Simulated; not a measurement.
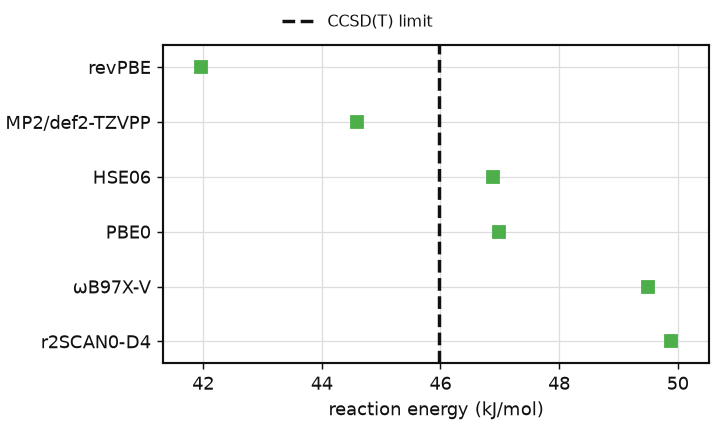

Electronic reaction energy of BH₂O₂Cl (OB(O)Cl) + HCl (Cl) → BHOCl₂ (OB(Cl)Cl) + H₂O (O) (SMILES in brackets) at several levels (functionals in def2-TZVPP unless a basis is named), isolated molecules at PBE0-D4 triple-zeta geometries, minima by their frequencies, no zero-point or thermal terms. The line is frozen-core CCSD(T) at the basis limit (MP2 extrapolated from triple and quadruple zeta, plus CCSD(T) less MP2 in a smaller set). No dispersion term is added to revPBE, HSE06 and PBE0. The distance of MP2/def2-TZVPP to the limit includes basis error. The limit lies 4.2 kJ/mol from CCSD(T)/def2-TZVPP, so the line itself is uncertain by a part of that.

Which level comes closest to the line (CCSD(T) limit), and which misses most?

Closest HSE06 (46.9 kJ/mol), against 46.0 kJ/mol; farthest revPBE (42.0 kJ/mol).

What do zero-point energy and temperature add?

Zero-point change 2.1 kJ/mol; at 298.15 K and 1 bar the CCSD(T) limit plus thermal terms gives an enthalpy of reaction of 49.3 and a free energy of 46.3 kJ/mol (harmonic PBE0-D4 modes, ideal gas).
